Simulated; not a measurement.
**Run report: Si2H6, molecular dynamics (part 1 of 4)**

The run: molecular dynamics of Si2H6. Method and program: RKS PBE0/cc-pVDZ.

It belongs to a series of runs on one base structure; here: dynamics from the highest image of the converged band. Figures and captions count atoms from 1; the log counts them from 0 in places.

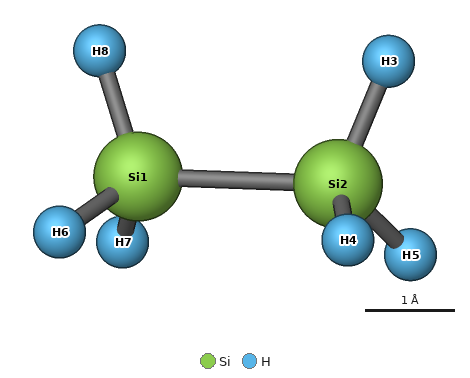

Figure 1. The starting structure (ball-and-stick view, seen at a tilt; atoms are numbered from 1 in the order of the input).

## Results in brief

| quantity | value |
| --- | --- |
| outcome | finished |
| mean temperature over the second half | 201 K |
| trajectory | 200 steps, 100 fs |
| ensemble | nve |
| temperature in the input | 300.0 K |
| time step | 0.5 fs |
| potential energy (last step) | −15845.3919 eV |
| mean-field energy (last step) | −15845.3919 eV |
| largest force (length of the vector) (last step) | 1.870 eV/Å |
| hardware | 1 thread of Arm Neoverse V1, 24 GiB of memory available, shared host |
| wall time | 6.3 min |
| peak memory | 0.12 GiB |

So short a trajectory is not equilibrated.

## The input
```yaml
crystal:
  periodic: [false, false, false]
  atoms:
    - { symbol: Si, position_ang: [0.342598, -0.010209, -0.042255] }
    - { symbol: Si, position_ang: [1.039477, 0.01033, 2.215218] }
    - { symbol: H, position_ang: [0.13514, -0.85024, 3.046814] }
    - { symbol: H, position_ang: [2.439301, -0.513103, 2.339671] }
    - { symbol: H, position_ang: [1.004608, 1.405457, 2.763138] }
    - { symbol: H, position_ang: [1.443228, -0.512992, -0.925866] }
    - { symbol: H, position_ang: [-0.030523, 1.372622, -0.487348] }
    - { symbol: H, position_ang: [-0.851628, -0.901867, -0.215468] }
basis:
  gaussian: { orbitals: cc-pVDZ }
hamiltonian:
  xc: pbe0
md:
  timestep: 0.5
  n_steps: 200
  ensemble: nve
  temperature: 300.0
  initial_velocities: maxwell_boltzmann
  seed: 7075
```

Command:
```bash
dft run input.yaml --threads 1 --pin off --max-ram 2048MiB --backend cpu --events-out ev --progress --plain --runs-dir out
```

## Log
```
Engine: dft, aarch64-unknown-linux-gnu
Functional definition: PBE0
  parameter a = 0.25
  parameter kappa = 0.804
  parameter beta = 0.06672455060314922
  exchange = (1 - a)*pbe_x(kappa = kappa, mu = beta*pi^2/3) + a*exact_x
  correlation = pbe_c(beta = beta)
730 factors; integrals over basis functions are off by at most 4.1e-4 eV
mean field evaluation 1: about -15845.2768 eV, gradient 7.7e0 eV
mean field evaluation 2: about -15845.5107 eV, gradient 2.2e0 eV
mean field evaluation 4: about -15845.5302 eV, gradient 1.2e-1 eV
mean field evaluation 8: about -15845.5288 eV, gradient 4.5e-4 eV
mean field -15845.52882004 eV, -582.3124436511 hartree, gradient 4.1e-5 eV, S^2 0.000000; 0 other end points of the search recorded, 0 dependent functions left out
the calculation of the forces begins
reference -15845.52884906 eV, -582.3124447179 hartree; 17, 17 occupied and 49, 49 virtual orbitals, 730 factors
md step     0: t =     0.00 fs  T =   300.0 K  F+E_penalty+E_count = -15845.52882004 eV  E_kin = 0.232668 eV  conserved = -15845.29615204 eV  (19 SCF iters)
these checks for a lower state are left out or cut short: starts, cluster_reference, orbital_swaps, neighbouring_geometries, increment
730 factors; integrals over basis functions are off by at most 4.2e-4 eV
mean field evaluation 16: about -15845.5236 eV, gradient 2.1e-5 eV
mean field -15845.52355516 eV, -582.3122501705 hartree, gradient 2.1e-5 eV, S^2 0.000000; 0 other end points of the search recorded, 0 dependent functions left out
the calculation of the forces begins
reference -15845.52358415 eV, -582.3122512357 hartree; 17, 17 occupied and 49, 49 virtual orbitals, 730 factors
md step     1: t =     0.50 fs  T =   293.2 K  F+E_penalty+E_count = -15845.52355516 eV  E_kin = 0.227428 eV  conserved = -15845.29612735 eV  (21 SCF iters)
[... from here on the SCF iterations and repeated set-up lines of each step are left out, up to the last step ...]
md step     2: t =     1.00 fs  T =   273.6 K  F+E_penalty+E_count = -15845.50816404 eV  E_kin = 0.212175 eV  conserved = -15845.29598923 eV  (21 SCF iters)
md step     3: t =     1.50 fs  T =   243.9 K  F+E_penalty+E_count = -15845.48495155 eV  E_kin = 0.189198 eV  conserved = -15845.29575372 eV  (21 SCF iters)
md step     4: t =     2.00 fs  T =   209.2 K  F+E_penalty+E_count = -15845.45773078 eV  E_kin = 0.162270 eV  conserved = -15845.29546057 eV  (20 SCF iters)
md step     5: t =     2.50 fs  T =   175.4 K  F+E_penalty+E_count = -15845.43118142 eV  E_kin = 0.136012 eV  conserved = -15845.29516920 eV  (19 SCF iters)
md step     6: t =     3.00 fs  T =   148.2 K  F+E_penalty+E_count = -15845.40991988 eV  E_kin = 0.114975 eV  conserved = -15845.29494470 eV  (19 SCF iters)
md step     7: t =     3.50 fs  T =   132.4 K  F+E_penalty+E_count = -15845.39748909 eV  E_kin = 0.102649 eV  conserved = -15845.29483960 eV  (19 SCF iters)
md step     8: t =     4.00 fs  T =   129.8 K  F+E_penalty+E_count = -15845.39554739 eV  E_kin = 0.100670 eV  conserved = -15845.29487728 eV  (19 SCF iters)
md step     9: t =     4.50 fs  T =   139.9 K  F+E_penalty+E_count = -15845.40350857 eV  E_kin = 0.108464 eV  conserved = -15845.29504429 eV  (19 SCF iters)
md step    10: t =     5.00 fs  T =   159.2 K  F+E_penalty+E_count = -15845.41874555 eV  E_kin = 0.123450 eV  conserved = -15845.29529583 eV  (19 SCF iters)
md step    11: t =     5.50 fs  T =   182.7 K  F+E_penalty+E_count = -15845.43727723 eV  E_kin = 0.141706 eV  conserved = -15845.29557136 eV  (20 SCF iters)
md step    12: t =     6.00 fs  T =   204.9 K  F+E_penalty+E_count = -15845.45470538 eV  E_kin = 0.158893 eV  conserved = -15845.29581220 eV  (21 SCF iters)
md step    13: t =     6.50 fs  T =   220.7 K  F+E_penalty+E_count = -15845.46712979 eV  E_kin = 0.171153 eV  conserved = -15845.29597677 eV  (21 SCF iters)
md step    14: t =     7.00 fs  T =   226.7 K  F+E_penalty+E_count = -15845.47182481 eV  E_kin = 0.175781 eV  conserved = -15845.29604396 eV  (20 SCF iters)
md step    15: t =     7.50 fs  T =   221.2 K  F+E_penalty+E_count = -15845.46759157 eV  E_kin = 0.171579 eV  conserved = -15845.29601295 eV  (21 SCF iters)
md step    16: t =     8.00 fs  T =   204.9 K  F+E_penalty+E_count = -15845.45479461 eV  E_kin = 0.158897 eV  conserved = -15845.29589769 eV  (20 SCF iters)
md step    17: t =     8.50 fs  T =   179.8 K  F+E_penalty+E_count = -15845.43515893 eV  E_kin = 0.139438 eV  conserved = -15845.29572126 eV  (21 SCF iters)
md step    18: t =     9.00 fs  T =   149.4 K  F+E_penalty+E_count = -15845.41141385 eV  E_kin = 0.115903 eV  conserved = -15845.29551080 eV  (19 SCF iters)
md step    19: t =     9.50 fs  T =   118.1 K  F+E_penalty+E_count = -15845.38685705 eV  E_kin = 0.091562 eV  conserved = -15845.29529539 eV  (19 SCF iters)
md step    20: t =    10.00 fs  T =    90.0 K  F+E_penalty+E_count = -15845.36488709 eV  E_kin = 0.069784 eV  conserved = -15845.29510328 eV  (19 SCF iters)
md step    21: t =    10.50 fs  T =    69.1 K  F+E_penalty+E_count = -15845.34854519 eV  E_kin = 0.053585 eV  conserved = -15845.29496008 eV  (19 SCF iters)
md step    22: t =    11.00 fs  T =    58.3 K  F+E_penalty+E_count = -15845.34010278 eV  E_kin = 0.045217 eV  conserved = -15845.29488578 eV  (19 SCF iters)
md step    23: t =    11.50 fs  T =    59.1 K  F+E_penalty+E_count = -15845.34073911 eV  E_kin = 0.045847 eV  conserved = -15845.29489206 eV  (16 SCF iters)
md step    24: t =    12.00 fs  T =    71.4 K  F+E_penalty+E_count = -15845.35035252 eV  E_kin = 0.055372 eV  conserved = -15845.29498043 eV  (18 SCF iters)
md step    25: t =    12.50 fs  T =    93.3 K  F+E_penalty+E_count = -15845.36753886 eV  E_kin = 0.072397 eV  conserved = -15845.29514158 eV  (19 SCF iters)
md step    26: t =    13.00 fs  T =   121.7 K  F+E_penalty+E_count = -15845.38974926 eV  E_kin = 0.094394 eV  conserved = -15845.29535493 eV  (19 SCF iters)
md step    27: t =    13.50 fs  T =   152.2 K  F+E_penalty+E_count = -15845.41362001 eV  E_kin = 0.118028 eV  conserved = -15845.29559210 eV  (21 SCF iters)
md step    28: t =    14.00 fs  T =   180.0 K  F+E_penalty+E_count = -15845.43543446 eV  E_kin = 0.139616 eV  conserved = -15845.29581876 eV  (21 SCF iters)
md step    29: t =    14.50 fs  T =   200.7 K  F+E_penalty+E_count = -15845.45167090 eV  E_kin = 0.155672 eV  conserved = -15845.29599924 eV  (21 SCF iters)
md step    30: t =    15.00 fs  T =   210.8 K  F+E_penalty+E_count = -15845.45957062 eV  E_kin = 0.163470 eV  conserved = -15845.29610074 eV  (21 SCF iters)
md step    31: t =    15.50 fs  T =   208.3 K  F+E_penalty+E_count = -15845.45765251 eV  E_kin = 0.161554 eV  conserved = -15845.29609884 eV  (21 SCF iters)
md step    32: t =    16.00 fs  T =   193.5 K  F+E_penalty+E_count = -15845.44608463 eV  E_kin = 0.150101 eV  conserved = -15845.29598406 eV  (21 SCF iters)
md step    33: t =    16.50 fs  T =   169.0 K  F+E_penalty+E_count = -15845.42681243 eV  E_kin = 0.131044 eV  conserved = -15845.29576835 eV  (21 SCF iters)
md step    34: t =    17.00 fs  T =   139.1 K  F+E_penalty+E_count = -15845.40335171 eV  E_kin = 0.107865 eV  conserved = -15845.29548665 eV  (21 SCF iters)
md step    35: t =    17.50 fs  T =   109.6 K  F+E_penalty+E_count = -15845.38021366 eV  E_kin = 0.085018 eV  conserved = -15845.29519587 eV  (19 SCF iters)
md step    36: t =    18.00 fs  T =    86.5 K  F+E_penalty+E_count = -15845.36201483 eV  E_kin = 0.067054 eV  conserved = -15845.29496102 eV  (19 SCF iters)
md step    37: t =    18.50 fs  T =    74.3 K  F+E_penalty+E_count = -15845.35246328 eV  E_kin = 0.057625 eV  conserved = -15845.29483849 eV  (19 SCF iters)
md step    38: t =    19.00 fs  T =    75.6 K  F+E_penalty+E_count = -15845.35349002 eV  E_kin = 0.058632 eV  conserved = -15845.29485775 eV  (20 SCF iters)
md step    39: t =    19.50 fs  T =    90.0 K  F+E_penalty+E_count = -15845.36479566 eV  E_kin = 0.069784 eV  conserved = -15845.29501170 eV  (19 SCF iters)
md step    40: t =    20.00 fs  T =   114.4 K  F+E_penalty+E_count = -15845.38395729 eV  E_kin = 0.088698 eV  conserved = -15845.29525975 eV  (19 SCF iters)
md step    41: t =    20.50 fs  T =   143.8 K  F+E_penalty+E_count = -15845.40705021 eV  E_kin = 0.111508 eV  conserved = -15845.29554216 eV  (19 SCF iters)
md step    42: t =    21.00 fs  T =   172.5 K  F+E_penalty+E_count = -15845.42957127 eV  E_kin = 0.133773 eV  conserved = -15845.29579828 eV  (20 SCF iters)
md step    43: t =    21.50 fs  T =   195.2 K  F+E_penalty+E_count = -15845.44738605 eV  E_kin = 0.151404 eV  conserved = -15845.29598190 eV  (21 SCF iters)
md step    44: t =    22.00 fs  T =   208.1 K  F+E_penalty+E_count = -15845.45746809 eV  E_kin = 0.161400 eV  conserved = -15845.29606825 eV  (21 SCF iters)
md step    45: t =    22.50 fs  T =   209.2 K  F+E_penalty+E_count = -15845.45831349 eV  E_kin = 0.162260 eV  conserved = -15845.29605315 eV  (21 SCF iters)
md step    46: t =    23.00 fs  T =   198.7 K  F+E_penalty+E_count = -15845.45002957 eV  E_kin = 0.154081 eV  conserved = -15845.29594864 eV  (21 SCF iters)
md step    47: t =    23.50 fs  T =   178.4 K  F+E_penalty+E_count = -15845.43416370 eV  E_kin = 0.138387 eV  conserved = -15845.29577704 eV  (21 SCF iters)
md step    48: t =    24.00 fs  T =   151.9 K  F+E_penalty+E_count = -15845.41336117 eV  E_kin = 0.117796 eV  conserved = -15845.29556554 eV  (20 SCF iters)
md step    49: t =    24.50 fs  T =   123.2 K  F+E_penalty+E_count = -15845.39093042 eV  E_kin = 0.095587 eV  conserved = -15845.29534369 eV  (19 SCF iters)
md step    50: t =    25.00 fs  T =    97.0 K  F+E_penalty+E_count = -15845.37036851 eV  E_kin = 0.075228 eV  conserved = -15845.29514051 eV  (19 SCF iters)
md step    51: t =    25.50 fs  T =    77.2 K  F+E_penalty+E_count = -15845.35489081 eV  E_kin = 0.059908 eV  conserved = -15845.29498266 eV  (19 SCF iters)
md step    52: t =    26.00 fs  T =    67.2 K  F+E_penalty+E_count = -15845.34700158 eV  E_kin = 0.052110 eV  conserved = -15845.29489112 eV  (19 SCF iters)
md step    53: t =    26.50 fs  T =    68.7 K  F+E_penalty+E_count = -15845.34815152 eV  E_kin = 0.053272 eV  conserved = -15845.29487948 eV  (19 SCF iters)
md step    54: t =    27.00 fs  T =    82.0 K  F+E_penalty+E_count = -15845.35852229 eV  E_kin = 0.063571 eV  conserved = -15845.29495108 eV  (19 SCF iters)
md step    55: t =    27.50 fs  T =   105.6 K  F+E_penalty+E_count = -15845.37697591 eV  E_kin = 0.081878 eV  conserved = -15845.29509803 eV  (19 SCF iters)
md step    56: t =    28.00 fs  T =   136.5 K  F+E_penalty+E_count = -15845.40118384 eV  E_kin = 0.105882 eV  conserved = -15845.29530166 eV  (19 SCF iters)
md step    57: t =    28.50 fs  T =   170.7 K  F+E_penalty+E_count = -15845.42792816 eV  E_kin = 0.132393 eV  conserved = -15845.29553496 eV  (20 SCF iters)
md step    58: t =    29.00 fs  T =   203.4 K  F+E_penalty+E_count = -15845.45354155 eV  E_kin = 0.157777 eV  conserved = -15845.29576451 eV  (21 SCF iters)
md step    59: t =    29.50 fs  T =   230.1 K  F+E_penalty+E_count = -15845.47444145 eV  E_kin = 0.178487 eV  conserved = -15845.29595483 eV  (19 SCF iters)
md step    60: t =    30.00 fs  T =   247.1 K  F+E_penalty+E_count = -15845.48769609 eV  E_kin = 0.191624 eV  conserved = -15845.29607244 eV  (21 SCF iters)
md step    61: t =    30.50 fs  T =   252.0 K  F+E_penalty+E_count = -15845.49155168 eV  E_kin = 0.195461 eV  conserved = -15845.29609112 eV  (21 SCF iters)
md step    62: t =    31.00 fs  T =   244.8 K  F+E_penalty+E_count = -15845.48583413 eV  E_kin = 0.189836 eV  conserved = -15845.29599847 eV  (20 SCF iters)
md step    63: t =    31.50 fs  T =   227.3 K  F+E_penalty+E_count = -15845.47212515 eV  E_kin = 0.176323 eV  conserved = -15845.29580256 eV  (21 SCF iters)
md step    64: t =    32.00 fs  T =   203.8 K  F+E_penalty+E_count = -15845.45361678 eV  E_kin = 0.158082 eV  conserved = -15845.29553438 eV  (20 SCF iters)
md step    65: t =    32.50 fs  T =   179.7 K  F+E_penalty+E_count = -15845.43459915 eV  E_kin = 0.139352 eV  conserved = -15845.29524750 eV  (20 SCF iters)
md step    66: t =    33.00 fs  T =   160.7 K  F+E_penalty+E_count = -15845.41961860 eV  E_kin = 0.124612 eV  conserved = -15845.29500649 eV  (19 SCF iters)
md step    67: t =    33.50 fs  T =   151.6 K  F+E_penalty+E_count = -15845.41247489 eV  E_kin = 0.117605 eV  conserved = -15845.29486963 eV  (19 SCF iters)
md step    68: t =    34.00 fs  T =   155.3 K  F+E_penalty+E_count = -15845.41532113 eV  E_kin = 0.120450 eV  conserved = -15845.29487090 eV  (18 SCF iters)
md step    69: t =    34.50 fs  T =   171.7 K  F+E_penalty+E_count = -15845.42814026 eV  E_kin = 0.133132 eV  conserved = -15845.29500875 eV  (19 SCF iters)
md step    70: t =    35.00 fs  T =   197.9 K  F+E_penalty+E_count = -15845.44876692 eV  E_kin = 0.153520 eV  conserved = -15845.29524724 eV  (19 SCF iters)
md step    71: t =    35.50 fs  T =   229.4 K  F+E_penalty+E_count = -15845.47343753 eV  E_kin = 0.177909 eV  conserved = -15845.29552875 eV  (21 SCF iters)
md step    72: t =    36.00 fs  T =   260.3 K  F+E_penalty+E_count = -15845.49767743 eV  E_kin = 0.201885 eV  conserved = -15845.29579226 eV  (21 SCF iters)
md step    73: t =    36.50 fs  T =   285.3 K  F+E_penalty+E_count = -15845.51725080 eV  E_kin = 0.221261 eV  conserved = -15845.29598954 eV  (21 SCF iters)
md step    74: t =    37.00 fs  T =   300.2 K  F+E_penalty+E_count = -15845.52893105 eV  E_kin = 0.232839 eV  conserved = -15845.29609226 eV  (21 SCF iters)
md step    75: t =    37.50 fs  T =   302.8 K  F+E_penalty+E_count = -15845.53096237 eV  E_kin = 0.234869 eV  conserved = -15845.29609369 eV  (21 SCF iters)
md step    76: t =    38.00 fs  T =   292.9 K  F+E_penalty+E_count = -15845.52319119 eV  E_kin = 0.227187 eV  conserved = -15845.29600376 eV  (20 SCF iters)
md step    77: t =    38.50 fs  T =   272.2 K  F+E_penalty+E_count = -15845.50692951 eV  E_kin = 0.211086 eV  conserved = -15845.29584345 eV  (21 SCF iters)
md step    78: t =    39.00 fs  T =   243.7 K  F+E_penalty+E_count = -15845.48463584 eV  E_kin = 0.188997 eV  conserved = -15845.29563923 eV  (20 SCF iters)
md step    79: t =    39.50 fs  T =   211.6 K  F+E_penalty+E_count = -15845.45949456 eV  E_kin = 0.164074 eV  conserved = -15845.29542012 eV  (21 SCF iters)
md step    80: t =    40.00 fs  T =   180.2 K  F+E_penalty+E_count = -15845.43495098 eV  E_kin = 0.139736 eV  conserved = -15845.29521486 eV  (19 SCF iters)
md step    81: t =    40.50 fs  T =   153.7 K  F+E_penalty+E_count = -15845.41424739 eV  E_kin = 0.119198 eV  conserved = -15845.29504984 eV  (19 SCF iters)
md step    82: t =    41.00 fs  T =   135.5 K  F+E_penalty+E_count = -15845.39999786 eV  E_kin = 0.105052 eV  conserved = -15845.29494611 eV  (19 SCF iters)
md step    83: t =    41.50 fs  T =   127.6 K  F+E_penalty+E_count = -15845.39384447 eV  E_kin = 0.098927 eV  conserved = -15845.29491780 eV  (19 SCF iters)
md step    84: t =    42.00 fs  T =   130.6 K  F+E_penalty+E_count = -15845.39623314 eV  E_kin = 0.101264 eV  conserved = -15845.29496934 eV  (19 SCF iters)
md step    85: t =    42.50 fs  T =   143.4 K  F+E_penalty+E_count = -15845.40634410 eV  E_kin = 0.111249 eV  conserved = -15845.29509468 eV  (19 SCF iters)
md step    86: t =    43.00 fs  T =   163.6 K  F+E_penalty+E_count = -15845.42219149 eV  E_kin = 0.126914 eV  conserved = -15845.29527749 eV  (19 SCF iters)
md step    87: t =    43.50 fs  T =   187.5 K  F+E_penalty+E_count = -15845.44088656 eV  E_kin = 0.145393 eV  conserved = -15845.29549339 eV  (20 SCF iters)
md step    88: t =    44.00 fs  T =   210.6 K  F+E_penalty+E_count = -15845.45903585 eV  E_kin = 0.163324 eV  conserved = -15845.29571147 eV  (20 SCF iters)
md step    89: t =    44.50 fs  T =   228.7 K  F+E_penalty+E_count = -15845.47323616 eV  E_kin = 0.177338 eV  conserved = -15845.29589814 eV  (21 SCF iters)
md step    90: t =    45.00 fs  T =   238.0 K  F+E_penalty+E_count = -15845.48061195 eV  E_kin = 0.184591 eV  conserved = -15845.29602060 eV  (20 SCF iters)
md step    91: t =    45.50 fs  T =   236.3 K  F+E_penalty+E_count = -15845.47933309 eV  E_kin = 0.183281 eV  conserved = -15845.29605166 eV  (21 SCF iters)
md step    92: t =    46.00 fs  T =   223.1 K  F+E_penalty+E_count = -15845.46903369 eV  E_kin = 0.173058 eV  conserved = -15845.29597598 eV  (20 SCF iters)
md step    93: t =    46.50 fs  T =   200.2 K  F+E_penalty+E_count = -15845.45103642 eV  E_kin = 0.155240 eV  conserved = -15845.29579671 eV  (20 SCF iters)
md step    94: t =    47.00 fs  T =   171.2 K  F+E_penalty+E_count = -15845.42828283 eV  E_kin = 0.132744 eV  conserved = -15845.29553915 eV  (21 SCF iters)
md step    95: t =    47.50 fs  T =   141.4 K  F+E_penalty+E_count = -15845.40490869 eV  E_kin = 0.109657 eV  conserved = -15845.29525211 eV  (21 SCF iters)
md step    96: t =    48.00 fs  T =   116.7 K  F+E_penalty+E_count = -15845.38547402 eV  E_kin = 0.090476 eV  conserved = -15845.29499811 eV  (19 SCF iters)
md step    97: t =    48.50 fs  T =   102.1 K  F+E_penalty+E_count = -15845.37398730 eV  E_kin = 0.079149 eV  conserved = -15845.29483788 eV  (19 SCF iters)
md step    98: t =    49.00 fs  T =   100.8 K  F+E_penalty+E_count = -15845.37296746 eV  E_kin = 0.078156 eV  conserved = -15845.29481177 eV  (19 SCF iters)
md step    99: t =    49.50 fs  T =   113.3 K  F+E_penalty+E_count = -15845.38282461 eV  E_kin = 0.087898 eV  conserved = -15845.29492612 eV  (20 SCF iters)
md step   100: t =    50.00 fs  T =   137.5 K  F+E_penalty+E_count = -15845.40176178 eV  E_kin = 0.106610 eV  conserved = -15845.29515145 eV  (19 SCF iters)
md step   101: t =    50.50 fs  T =   168.6 K  F+E_penalty+E_count = -15845.42622514 eV  E_kin = 0.130792 eV  conserved = -15845.29543311 eV  (19 SCF iters)
md step   102: t =    51.00 fs  T =   201.2 K  F+E_penalty+E_count = -15845.45174483 eV  E_kin = 0.156036 eV  conserved = -15845.29570906 eV  (20 SCF iters)
md step   103: t =    51.50 fs  T =   229.5 K  F+E_penalty+E_count = -15845.47389958 eV  E_kin = 0.177973 eV  conserved = -15845.29592633 eV  (20 SCF iters)
```
